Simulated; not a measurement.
# Layer-resolved density of states of three layers of puckered GeSe

The density of states of three layers of puckered GeSe, projected onto the atoms of each layer (PBE-D3(BJ), 10 × 12 k-points in the plane). Symbols along the top name the layers, the dashed line is the valence edge. The brightest or darkest 1 % of values share one colour.

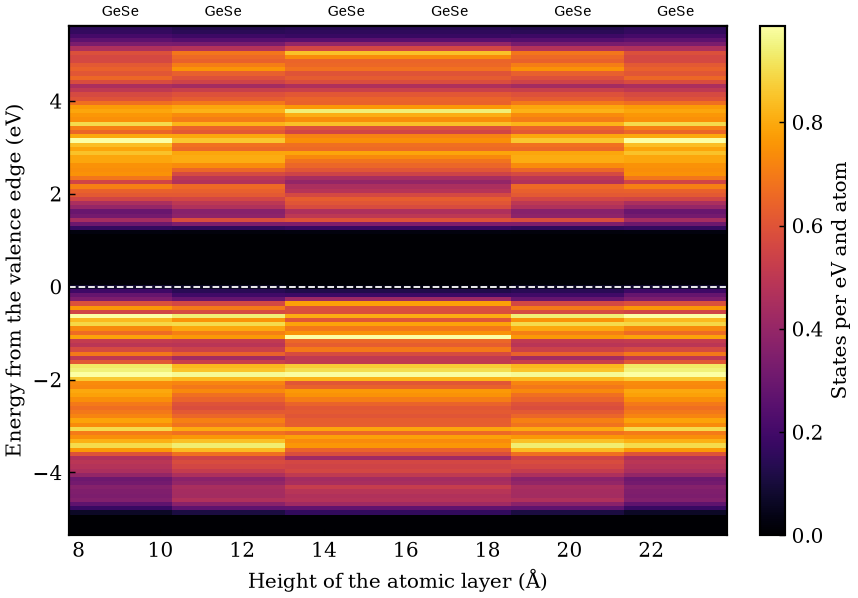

On this mesh of k-points the gap is 1.08 eV, and no layer has states in it. The sheet is a model: the run doesn't tell whether it can be made.

Values given without a source come from calculations.

The run (SCF, bands and DOS, PBE-D3(BJ), GeSe, 12 atoms, k-mesh 10×12×1, cutoff 420 eV) took 2.7 min on 4 threads of Intel Xeon Platinum 8259CL at 2.50GHz (Skylake/Cascade Lake), shared host.
